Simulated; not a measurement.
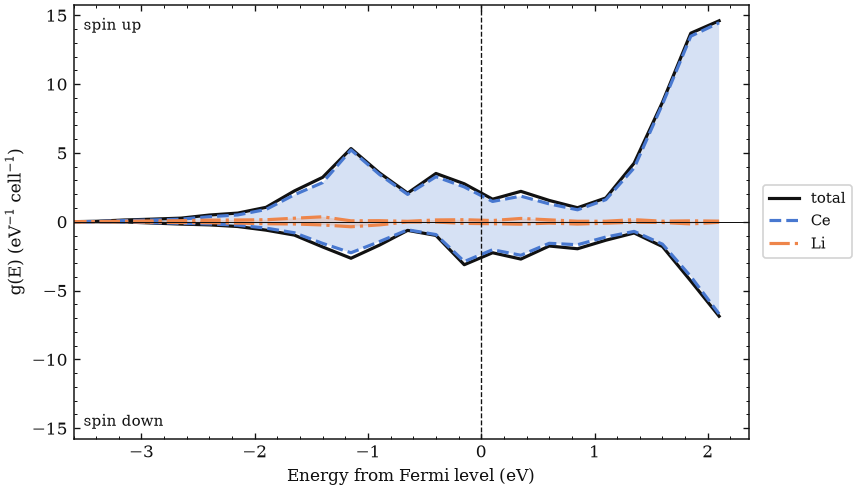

Density of states. Energies are counted from the Fermi level. The partial curves are projected on Löwdin-orthogonalised atomic shells. Spin-down states are drawn negative.

The material is LiCe, space group Pm-3m (No. 221), 4 atoms in the cell; a = 5.02 Å, b = 3.55 Å, c = 5.02 Å, α = 90.00°, β = 90.00°, γ = 90.00°.

Computed with an electronic-structure code: DFT with PBE, PAW plane waves, Ueff = 2.54 eV on Ce f, spin-polarised, 5×7×5 k mesh, 420 eV cutoff, Gaussian smearing of 0.01 eV.

What is the density of states at the Fermi level?

Answer. It is a metal. The density of states at the Fermi level is about 4.9 per eV and cell (mean within 0.25 eV), or 1.2 per atom.

Is the cell magnetic? Give the net moment.

Answer. The two spin channels differ: the cell has a net moment of 3.0 μB, with spin up in the majority.

How spin-polarised are the states at the Fermi level?

Answer. At the Fermi level spin up gives about 2.2 and spin down about 2.7 states per eV, a polarisation (up − down)/(up + down) of about −0.1.

The run may have settled in a state above the lowest, so this need not be the ground state. The structure was built from a prototype or by substitution, so it need not be a known phase. The cell is at 8 GPa in this functional.

Timing: the run behind this (4 atoms in its input) took 4.4 min on one thread (processor not recorded). The program was a development build.
